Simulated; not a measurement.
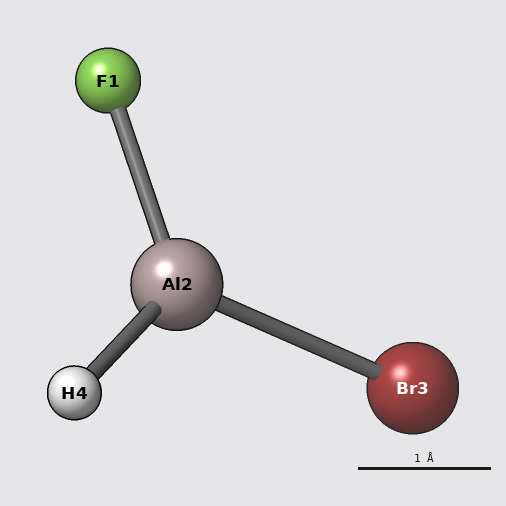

The view is orthographic, and the bar gives the scale. The geometry was computed by an optimisation with PBE-D4/def2-SVP. No frequency run is at hand to confirm it as a minimum.

Write Cartesian coordinates in Å in the frame of the picture: x to the right, y up, z towards the viewer, origin at the mean of the atomic positions.

```xyz
4
AlBrFH
F   -0.64   1.56  -0.27
Al  -0.12   0.02   0.10
Br   1.67  -0.77  -1.02
H   -0.90  -0.81   1.20
```

Timing: the calculation behind this (4 atoms in its input) took 3.4 s of wall time on 2 threads (processor not recorded). The program was a development build.
